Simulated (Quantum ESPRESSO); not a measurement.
# Vibrational modes of GeCl₂

GeCl₂, trigonal, space group P3̄m1 (No. 164), with a = 3.851 Å and c = 6.237 Å. Drawn are two of the zone-centre modes. The arrows give direction and relative size of each atom's displacement. Modes computed with PBEsol in Quantum ESPRESSO (a plane-wave cutoff of 612 eV and 9 × 9 × 4 k-points), at the computed lattice constants.

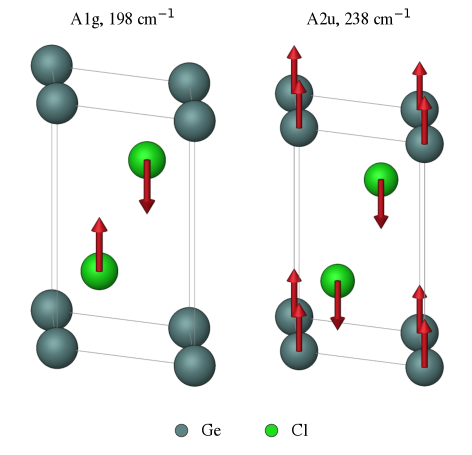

- The A1g mode at 198 cm⁻¹: only Cl atoms move. It absorbs no infrared light.
- The A2u mode at 238 cm⁻¹: Cl has 51 % of the kinetic energy.
- The electric field that a polar vibration sets up near the zone centre splits off a longitudinal mode at a higher frequency, which isn't drawn here.

The structure was drawn up for calculations; no measured crystal of this kind stands behind it. Its layers are held together partly by dispersion forces, which PBEsol leaves out, so spacings and soft modes between them are uncertain.

Measured cost of this study's runs, whether or not they are used above (PBEsol, GeCl2, 3 atoms, k-mesh 9×9×4, cutoff 45 Ry), on shared hosts:

| program | run | hardware | wall time |
| --- | --- | --- | --- |
| Quantum ESPRESSO's pw.x | SCF | 4 MPI ranks of Arm Neoverse V2 | 10 s |
| Quantum ESPRESSO's ph.x | phonons by linear response | 4 MPI ranks of Arm Neoverse V2 | 4.6 min |
| Quantum ESPRESSO's dynmat.x | zone-centre modes, IR and Raman | 1 thread of Arm Neoverse V2 | 0.47 s |

Each time is that of one step. Some steps read the files of earlier runs, which need not all be listed here.

[This study's Quantum ESPRESSO runs used version 7.5.]
